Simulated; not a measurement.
**CHBeGeO (charge +1): density, localisation and related maps**

The calculation's input:

```
crystal:
  periodic: [false, false, false]
  atoms:
    - symbol: C
      position_ang: [0.762703, -0.822972, 2.637539]
    - symbol: Be
      position_ang: [-0.334012, -1.998849, 1.664696]
    - symbol: Ge
      position_ang: [0.650184, -0.154562, 0.799334]
    - symbol: O
      position_ang: [0.876934, -2.158971, 2.498101]
    - symbol: H
      position_ang: [0.902324, -0.437318, 3.650004]
basis:
  gaussian: {orbitals: def2-TZVPD}
total_charge: 1
hamiltonian: {xc: {name: PBE0}}
output: {forces: true, orbitals: {seedname: orbitals}}
```

Command:

```sh
dft run input.yaml --threads 2 --pin off --max-ram 4350MiB --events-out events.jsonl --progress --plain --runs-dir runs
```

Geometry: r2SCAN-D4/def2-TZVP.

The calculation used isolated molecule in a Gaussian basis; Kohn-Sham density functional theory, functional PBE0.

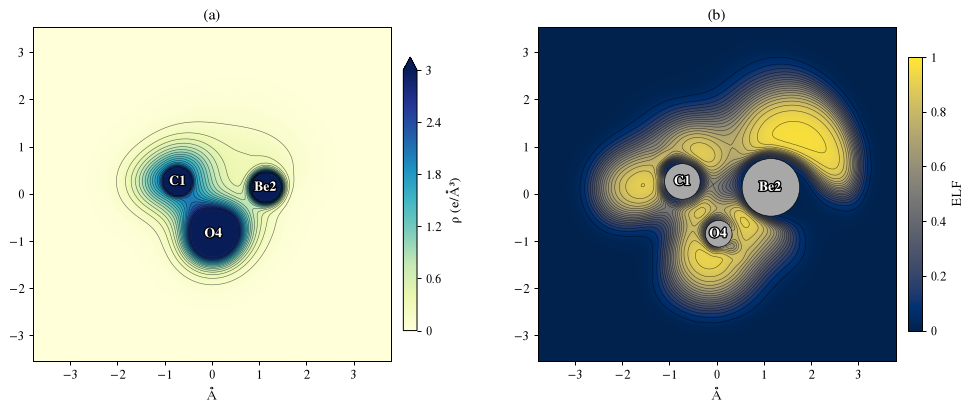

Figure 1. (a) total electron density; (b) electron localisation function on the plane of atoms C1, Be2 and O4. Grey discs cover the atomic cores in the ELF map.

What does the map show?

Answer. The section cuts through C, Be and O sites.
C–O (1.35 Å): ρ at the midpoint is about 2.4 e/Å³, with its minimum of 2 e/Å³ about 0.5 Å from C; the ELF peaks at about 0.85 between the atoms, as expected for a shared but strongly polarised pair.
Be–O (1.48 Å): the density is about 1.4 e/Å³ at the midpoint; the ELF peaks at about 0.90 in the valence shell of O, 0.6 Å from its nucleus, and is about 0.80 at the midpoint.
C–Be (1.88 Å): ρ is about 0.64 e/Å³ halfway; the ELF peaks at about 0.55 in the valence shell of C, 0.7 Å from its nucleus, and is about 0.40 at the midpoint.
The ELF also peaks beside O4, away from the bonds: lone-pair regions.

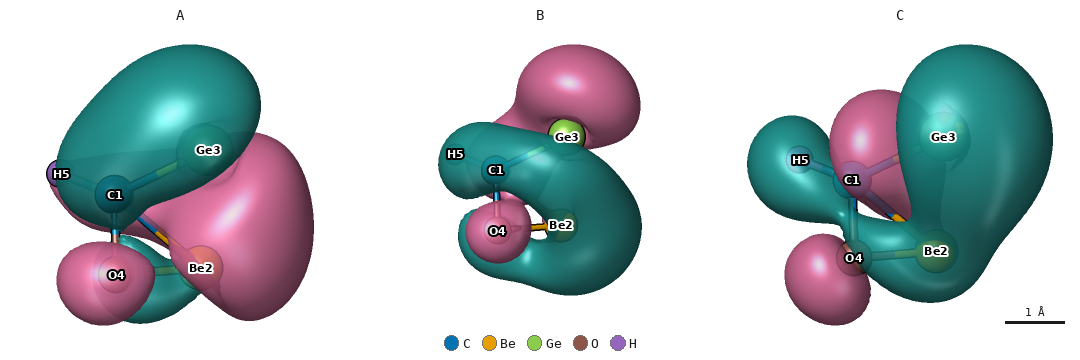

Figure 2. Three frontier orbitals at ±0.08 Å⁻³ᐟ² (teal and pink are the two phases), in no order.

Which picture is the HOMO−1, the HOMO and the LUMO?

Answer. C is the HOMO−1 (−13.55 eV). It lies mainly on Ge3 (about 45 %), C1 (about 25 %), O4 (about 15 %), Be2 (about 5 %) and H5 (about 5 %). A is the HOMO (−12.50 eV). It lies mainly on Ge3 (about 45 %), Be2 (about 25 %), C1 (about 15 %) and O4 (about 10 %). B is the LUMO (−9.15 eV). By Hirshfeld shares it lies mainly on Ge3 (about 45 %), Be2 (about 20 %), C1 (about 20 %) and O4 (about 15 %).

What is the HOMO–LUMO gap?

Answer. 3.35 eV between the orbital energies.

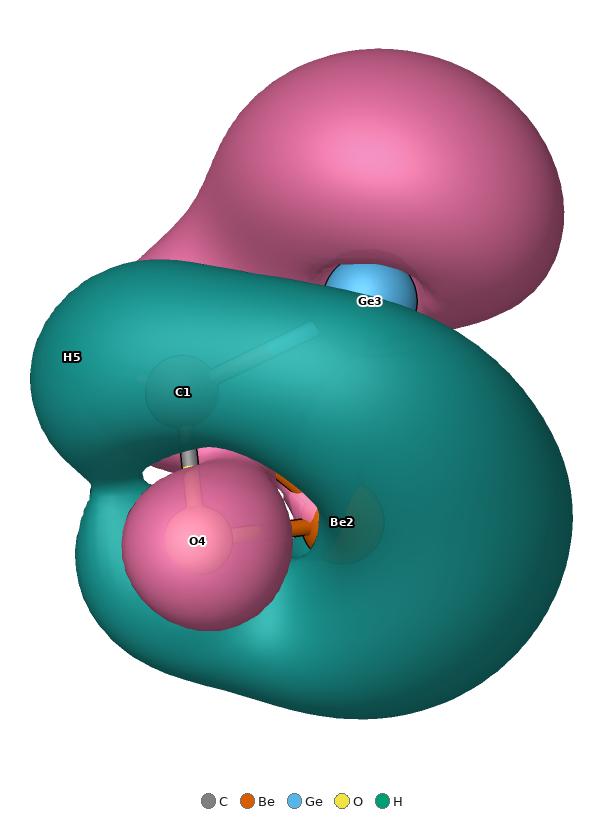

Figure 3. The LUMO at ±0.06 Å⁻³ᐟ² (teal and pink are the two phases), seen at a tilt.

Describe this orbital and give its energy.

Answer. It lies mainly on Ge3 (about 45 %), Be2 (about 20 %), C1 (about 20 %) and O4 (about 15 %). Its energy is −9.15 eV.

The run behind this (5 atoms in its input) took 6.6 s of wall time on 2 threads of Intel Xeon at 2.5 GHz (Skylake/Cascade Lake). The host was shared, so the time is rough. The program was a development build.
